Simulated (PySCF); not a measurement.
# C₅H₅F: a tour of settings, part 2 of 2

PySCF 2.14.0. Atoms count from 0.

## Step 5: Nuclear shieldings: PW91/pcSseg-1

The job: settings as JSON, then the geometry in Å.

```
{"job": {"kind": "nmr", "xc": "PW91", "basis": "pcSseg-1", "pop": true, "grid": 4}, "charge": 0, "multiplicity": 1}
C      2.564389    -0.254282     0.047515
C      1.338929     0.152324     0.065171
C      0.097128     0.559225     0.082283
C     -1.033602    -0.326422    -0.084404
C     -2.287605     0.106405    -0.064359
F     -3.326349    -0.732833    -0.222516
H      3.075968    -0.562222     0.946156
H      3.136405    -0.300727    -0.866110
H     -0.120313     1.610011     0.226510
H     -0.830239    -1.377182    -0.230195
H     -2.609286     1.128374     0.073985
```

Level: GIAO PW91/pcSseg-1 NMR shielding, non-relativistic, gas phase.

The program printed:

```text
coarse grid: 9616 points
cycle   1  E = -293.0209144773  dE =  7.096e-01  |g| = 5.901e-01  |ddm| = 3.346e+00
cycle   2  E = -292.9002220563  dE =  1.207e-01  |g| = 9.289e-01  |ddm| = 1.359e+00
cycle   3  E = -293.0800088331  dE = -1.798e-01  |g| = 2.637e-01  |ddm| = 9.841e-01
cycle   4  E = -293.0995321667  dE = -1.952e-02  |g| = 7.150e-02  |ddm| = 3.035e-01
cycle   5  E = -293.1004593870  dE = -9.272e-04  |g| = 3.234e-02  |ddm| = 8.050e-02
cycle   6  E = -293.1007052027  dE = -2.458e-04  |g| = 5.315e-03  |ddm| = 3.057e-02
cycle   7  E = -293.1007080486  dE = -2.846e-06  |g| = 4.115e-03  |ddm| = 7.162e-03
cycle   8  E = -293.1007124560  dE = -4.407e-06  |g| = 3.661e-04  |ddm| = 3.500e-03
final grid: 250416 points
cycle   9  E = -293.1611569951  dE = -3.350e-05  |g| = 8.965e-03  |ddm| = 5.272e-02
cycle  10  E = -293.1611300721  dE =  2.692e-05  |g| = 1.485e-02  |ddm| = 1.927e-02
cycle  11  E = -293.1611746094  dE = -4.454e-05  |g| = 3.411e-03  |ddm| = 1.414e-02
cycle  12  E = -293.1611767775  dE = -2.168e-06  |g| = 6.815e-04  |ddm| = 3.518e-03
cycle  13  E = -293.1611768789  dE = -1.014e-07  |g| = 2.642e-04  |ddm| = 7.559e-04
cycle  14  E = -293.1611768969  dE = -1.803e-08  |g| = 8.834e-05  |ddm| = 2.938e-04
cycle  15  E = -293.1611768990  dE = -2.071e-09  |g| = 1.608e-05  |ddm| = 9.151e-05
cycle  16  E = -293.1611768990  dE = -6.168e-11  |g| = 6.639e-06  |ddm| = 2.182e-05
converged SCF energy = -293.1611768990

GIAO shielding tensors (ppm)
atom      isotropic    diamagn.    paramagn.     s11        s22        s33       span
  0 C      102.777     262.479    -159.701     17.262    128.210    162.860    145.598
  1 C      -41.868     259.929    -301.797    -65.422    -38.161    -22.020     43.402
  2 C       89.914     259.938    -170.024     13.696    100.318    155.727    142.031
  3 C       66.534     254.520    -187.985    -25.256     82.727    142.132    167.387
  4 C       21.881     250.849    -228.968    -61.637     62.398     64.882    126.520
  5 F      265.327     469.328    -204.001    166.648    252.560    376.774    210.126
  6 H       26.505      29.761      -3.256     24.732     25.196     29.588      4.856
  7 H       26.506      29.754      -3.248     24.732     25.197     29.588      4.856
  8 H       25.916      31.474      -5.557     23.752     25.743     28.254      4.502
  9 H       25.699      31.988      -6.289     24.115     24.361     28.620      4.505
 10 H       24.601      30.144      -5.543     22.427     23.517     27.859      5.431
```

Wall time 44 s (1 thread of Intel Xeon Platinum 8488C, shared host); peak memory 0.6 GiB.

In short: δ C1 223.3, C4 159.6, C3 114.9, C2 91.6, H10 7.05, H9 5.95 ppm.

## Step 6: Shielding tensors: PBE0/MINI

Settings changed since step 5:

```diff
@@ -1,2 +1,2 @@
-{"job": {"kind": "nmr", "xc": "PW91", "basis": "pcSseg-1", "pop": true, "grid": 4}, "charge": 0, "multiplicity": 1}
+{"job": {"kind": "nmr", "xc": "PBE0", "basis": "MINI", "pop": true}, "charge": 0, "multiplicity": 1}
 C      2.564389    -0.254282     0.047515
```

With the program's defaults for keys left out, this is: GIAO PBE0/MINI NMR shielding, non-relativistic, gas phase.

The program printed:

```text
coarse grid: 9616 points
cycle   1  E = -290.6270463529  dE =  1.120e+00  |g| = 3.253e-01  |ddm| = 5.374e+00
cycle   2  E = -290.6230249365  dE =  4.021e-03  |g| = 3.720e-01  |ddm| = 1.064e+00
cycle   3  E = -290.6679593319  dE = -4.493e-02  |g| = 2.296e-02  |ddm| = 5.488e-01
cycle   4  E = -290.6679716619  dE = -1.233e-05  |g| = 2.339e-02  |ddm| = 8.440e-02
cycle   5  E = -290.6681705167  dE = -1.989e-04  |g| = 2.606e-03  |ddm| = 4.143e-02
cycle   6  E = -290.6681725244  dE = -2.008e-06  |g| = 1.295e-03  |ddm| = 5.893e-03
final grid: 94504 points
cycle   7  E = -290.6917457516  dE = -1.246e-05  |g| = 3.303e-03  |ddm| = 1.778e-02
cycle   8  E = -290.6917451324  dE =  6.191e-07  |g| = 3.695e-03  |ddm| = 1.103e-02
cycle   9  E = -290.6917495423  dE = -4.410e-06  |g| = 5.836e-04  |ddm| = 5.940e-03
cycle  10  E = -290.6917496561  dE = -1.137e-07  |g| = 1.666e-04  |ddm| = 1.135e-03
cycle  11  E = -290.6917496664  dE = -1.031e-08  |g| = 3.631e-05  |ddm| = 3.449e-04
cycle  12  E = -290.6917496668  dE = -3.994e-10  |g| = 1.187e-05  |ddm| = 6.991e-05
converged SCF energy = -290.6917496668

GIAO shielding tensors (ppm)
atom      isotropic    diamagn.    paramagn.     s11        s22        s33       span
  0 C      147.755     250.015    -102.260     89.305    158.718    195.241    105.936
  1 C       45.102     257.792    -212.690     -8.877     60.162     84.023     92.900
  2 C      145.158     244.919     -99.761     91.199    146.222    198.053    106.854
  3 C      129.213     244.277    -115.064     50.568    136.202    200.869    150.302
  4 C       95.429     248.519    -153.090     36.408    103.621    146.258    109.851
  5 F      266.162     455.448    -189.285    112.554    165.218    520.715    408.161
  6 H       25.031      26.606      -1.575     22.835     23.141     29.118      6.282
  7 H       25.031      26.608      -1.576     22.836     23.141     29.118      6.282
  8 H       24.627      27.192      -2.565     20.832     26.312     26.737      5.906
  9 H       24.249      26.368      -2.118     20.196     24.605     27.948      7.753
 10 H       23.180      26.052      -2.872     20.314     22.578     26.647      6.332
```

It took 3.4 s on 1 thread of Intel Xeon Platinum 8488C, shared host; peak memory 0.39 GiB.

This run: δ C1 181.6, C4 131.3, C3 97.5, C2 81.6, H10 7.54, H9 6.47 ppm.

## Step 7: Side by side: NMR shifts

Shifts (ppm) of some atoms, chosen among heavy atoms and hydrogens apart, means over like atoms, with basis size and wall time:

| run | C1 | C4 | C3 | C2 | C0 | H9 | H6 | functions | time |
| --- | --- | --- | --- | --- | --- | --- | --- | --- | --- |
| BLYP/pcSseg-1 in chloroform | 225.1 | 161.8 | 116.2 | 91.9 | 78.3 | 5.98 | 5.19 | 127 | 23 s |
| PW91/pcSseg-1 | 223.3 | 159.6 | 114.9 | 91.6 | 78.7 | 5.95 | 5.15 | 127 | 44 s |
| PBE0/MINI | 181.6 | 131.3 | 97.5 | 81.6 | 79.0 | 6.47 | 5.69 | 35 | 3.4 s |

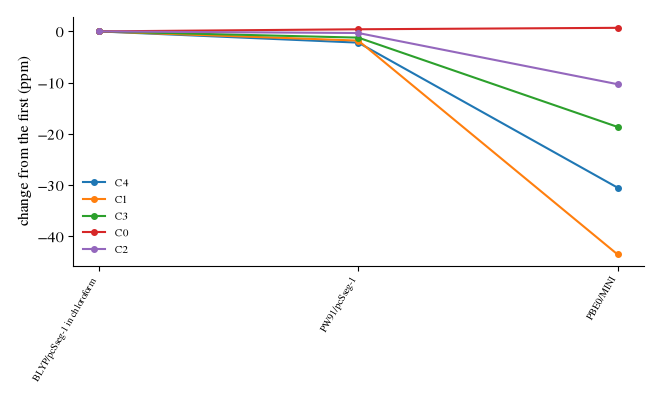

How five of the tabulated atoms move from run to run.

## Step 8: Outcome

This closing draws on all 2 parts.

| quantity | value |
| --- | --- |
| 13C shifts against TMS (BLYP/pcSseg-1, chloroform) | 225.1, 161.8, 116.2, 91.9, 78.3 ppm |
| 1H shifts against TMS (BLYP/pcSseg-1, chloroform, means over atoms taken as alike) | 7.23, 5.98, 5.85, 5.19 ppm |
| shieldings of F (BLYP/pcSseg-1, chloroform) | F5 273.7 ppm |
| lowest singlet (PBE0/aug-cc-pVDZ) | 5.11 eV (243 nm), f = 0.000 |
| brightest single state of those computed | state 4, 5.81 eV, f = 0.764 |
| potential on the surface of density 0.002 e/bohr³, 1st and 99th percentile | -0.73 V and 1.28 V |
| range of the shift of C4 (minimal bases aside) | 159.6 to 161.8 ppm |
| property runs in this session | 5, of which 0 failed and 2 gave unsound results |

In words: Single values in the summary come from the first sound run of each kind (BLYP/pcSseg-1; PBE0/aug-cc-pVDZ), which need not be the best level. The most deshielded carbon is C1 (central carbon of an allene), at 225.1 ppm: the central sp carbon of an allene is among the most deshielded carbons of hydrocarbons. At BLYP/pcSseg-1: The widest tensor belongs to F5: span 201 ppm, with a paramagnetic part of -197 ppm. The lowest singlet, at 5.11 eV, is HOMO→LUMO+1 0.76, HOMO→LUMO+2 0.12 and is dark; of the 25 states computed, the strongest absorption comes from state 4 at 5.81 eV. At PBE0/aug-cc-pVDZ, counted by nearest atom on the grid, the HOMO lies on C1, C4 about 24 % each; C2, C3 about 15 % each, the LUMO on C1, C4 about 24 % each; C2, C3 about 12 % each. Leaving out the minimal-basis runs, which are unusable for shieldings: Among the atoms with a shift in every run: Across the 2 runs the shift of C4 moves most, between 159.6 (PW91/pcSseg-1) and 161.8 ppm (BLYP/pcSseg-1 in chloroform). Each shift counts from a reference computed in the same medium, and that reference moves with the solvent too, so shifts and shieldings show the solvent's effect differently.
